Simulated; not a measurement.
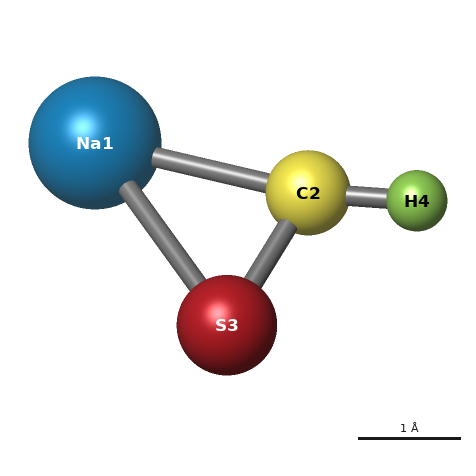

Simulated data, not a measurement (program: the program).

Orthographic view with a scale bar. Geometry: moved along internal coordinates away from the minimum.

Reconstruct the coordinates (Å) as seen: x to the right, y up, z towards the viewer, origin at the mean of the atomic positions.

```xyz
4
CHNaS
Na  -1.63   0.71  -0.78
C    0.46   0.22  -0.05
S   -0.34  -1.08   0.61
H    1.52   0.14   0.22
```

Run time: the run behind this (4 atoms in its input) took 1.3 s of wall time on 2 threads (processor not recorded). The program was a development build.
